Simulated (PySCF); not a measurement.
Run report: C$_{3}$H$_{9}$BO, NMR shielding calculation

The run: NMR shielding calculation of C$_{3}$H$_{9}$BO, SMILES CCB(C)O. Method and program: GIAO PBE0/pcSseg-1 NMR shielding, non-relativistic, gas phase (PySCF 2.14.0).

The geometry comes from this level: PBE0-D3(BJ)/def2-SVP. It belongs to a series of runs on one base structure; here: constitutional isomer. Figures and captions count atoms from 1; the log counts them from 0 in places.

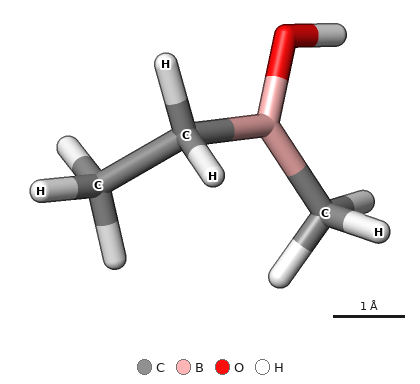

Fig. 1: The structure as given in the input (stick view, seen at a tilt). Bond lengths as drawn: B–C 1.58 Å, B–O 1.36 Å, C–C 1.53 Å, C–H 1.10 to 1.11 Å and H–O 0.96 Å.

Input
```
{"job": {"kind": "nmr", "xc": "PBE0", "basis": "pcSseg-1"}, "charge": 0, "multiplicity": 1}
C      1.809088     0.178240     0.110108
C      0.728437    -0.068408     1.167275
B     -0.664512    -0.452933     0.527513
C     -1.532873     0.594726    -0.277020
O     -1.092020    -1.732171     0.710232
H      2.780025     0.429157     0.566163
H      1.542276     1.009765    -0.561763
H      1.968689    -0.711241    -0.520629
H      0.604147     0.848170     1.772592
H      1.052292    -0.863929     1.858052
H     -2.055649     1.241892     0.451130
H     -0.911045     1.268903    -0.886585
H     -2.303030     0.150808    -0.928222
H     -1.934811    -1.907408     0.278885
```

The first line tells a small driver script what to run in PySCF; the rest is the geometry in Å.

Hardware: 1 CPU thread, shared host.

Launched with:
```bash
OMP_NUM_THREADS=1 python <driver script> task.json out
```

Output
```
coarse grid: 11016 points
cycle   1  E = -219.4464460626  dE =  2.906e-01  |g| = 7.071e-01  |ddm| = 3.016e+00
cycle   2  E = -219.3627812307  dE =  8.366e-02  |g| = 9.843e-01  |ddm| = 1.270e+00
cycle   3  E = -219.5486537094  dE = -1.859e-01  |g| = 1.168e-01  |ddm| = 7.917e-01
cycle   4  E = -219.5514320361  dE = -2.778e-03  |g| = 2.783e-02  |ddm| = 9.608e-02
cycle   5  E = -219.5516105838  dE = -1.785e-04  |g| = 4.525e-03  |ddm| = 2.244e-02
cycle   6  E = -219.5516146334  dE = -4.050e-06  |g| = 1.472e-03  |ddm| = 4.324e-03
final grid: 104392 points
cycle   7  E = -219.5879016084  dE = -2.746e-05  |g| = 9.609e-03  |ddm| = 2.084e-02
cycle   8  E = -219.5878843104  dE =  1.730e-05  |g| = 1.332e-02  |ddm| = 1.563e-02
cycle   9  E = -219.5879227964  dE = -3.849e-05  |g| = 1.373e-03  |ddm| = 9.151e-03
cycle  10  E = -219.5879231493  dE = -3.529e-07  |g| = 1.174e-04  |ddm| = 9.461e-04
cycle  11  E = -219.5879231520  dE = -2.627e-09  |g| = 3.887e-05  |ddm| = 1.185e-04
cycle  12  E = -219.5879231523  dE = -3.242e-10  |g| = 1.402e-05  |ddm| = 4.203e-05
```

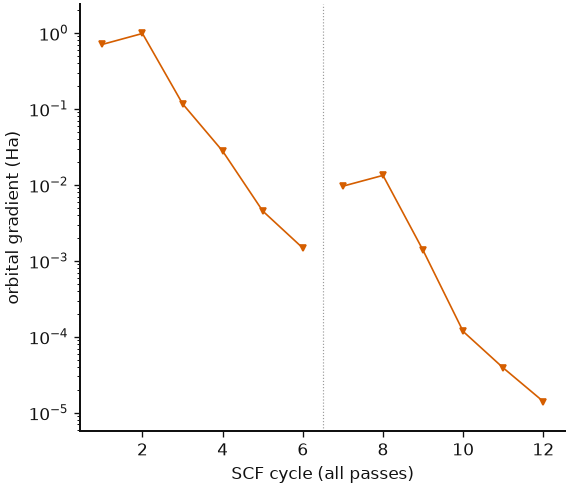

Fig. 2: Convergence of the self-consistent field: orbital gradient against the SCF cycle. The dotted line marks the change from a coarse to the final integration grid. The first 6 cycles use a coarse grid, the final grid takes over at cycle 7, and the field converges after 12 cycles in all.

```
converged SCF energy = -219.5879231523

GIAO shielding tensors (ppm)
atom      isotropic    diamagn.    paramagn.     s11        s22        s33       span
  0 C      173.270     247.436     -74.165    164.270    170.879    184.662     20.393
  1 C      169.059     250.642     -81.583    158.394    170.563    178.220     19.826
  2 B       46.792     190.620    -143.828     -1.141     43.195     98.321     99.462
  3 C      178.649     255.764     -77.115    166.734    175.217    193.997     27.263
  4 O      141.019     384.747    -243.729     -4.774    167.111    260.719    265.493
  5 H       30.005      28.390       1.615     25.560     27.376     37.079     11.519
  6 H       30.373      31.102      -0.729     25.893     29.514     35.711      9.818
  7 H       30.525      30.265       0.260     26.255     28.699     36.621     10.366
  8 H       30.648      31.077      -0.430     27.841     28.287     35.815      7.974
  9 H       30.494      30.587      -0.092     26.512     29.040     35.931      9.419
 10 H       30.908      30.241       0.668     27.342     28.702     36.681      9.338
 11 H       30.344      32.637      -2.293     26.010     30.140     34.882      8.872
 12 H       31.542      31.487       0.055     27.851     29.281     37.494      9.644
 13 H       26.289      30.748      -4.459     21.788     24.055     33.023     11.235
```

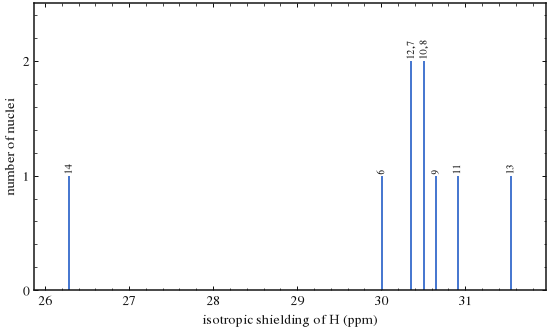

Fig. 3: Isotropic shieldings of the hydrogen nuclei in this fixed geometry, labelled by atom number; shielding grows to the right, so chemical shift grows to the left. The least shielded is H14 (26.3 ppm), the most shielded H13 (31.5 ppm).

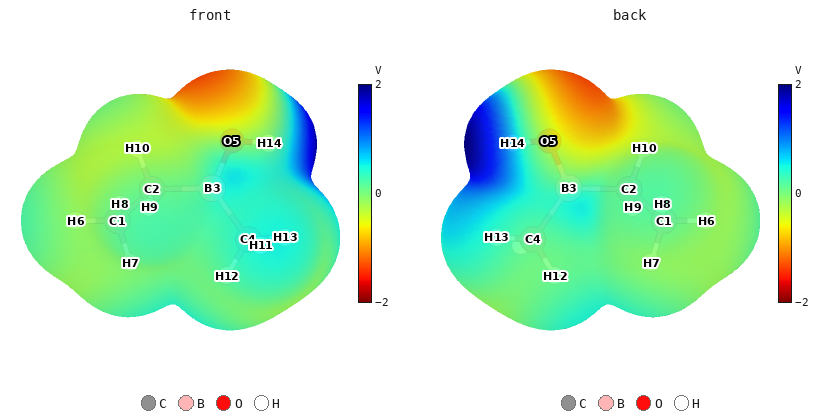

Fig. 4: The electrostatic potential painted on the density surface at 0.001 e/bohr³, seen face on and from behind; red is negative and blue positive.

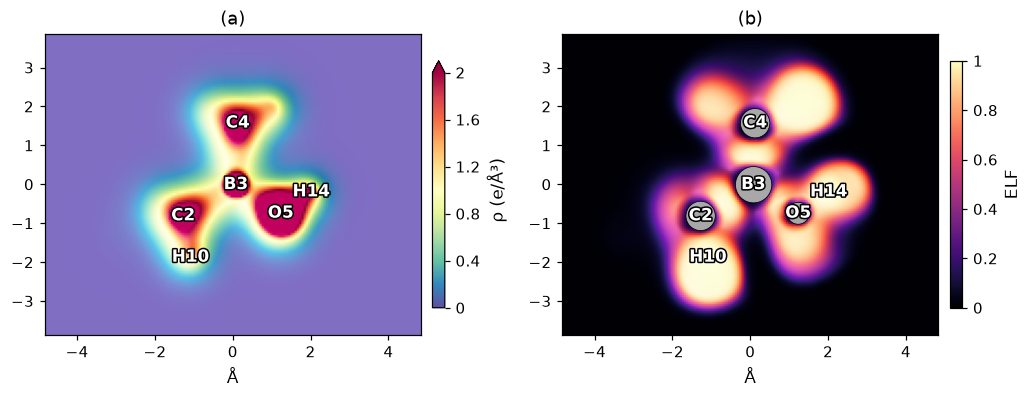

Fig. 5: (a) total electron density; (b) ELF on the plane of atoms C2, B3 and O5. Grey discs, where drawn, cover atomic cores. Atoms in the plane: C, B, O and H.

Results in brief

| quantity | value |
| --- | --- |
| outcome | converged |
| total energy | −219.587923 hartree |
| HOMO | −8.09 eV |
| LUMO | 0.58 eV |
| dipole moment | 1.48 D |
| isotropic shielding, C | 169.1 to 178.6 ppm |
| isotropic shielding, B | 46.8 ppm |
| isotropic shielding, O | 141.0 ppm |
| isotropic shielding, H | 26.3 to 31.5 ppm |
| wall time | 11 s |
| peak memory | 0.7 GiB |

Hardware: one thread of Arm Neoverse V2. The machine was shared with other jobs.
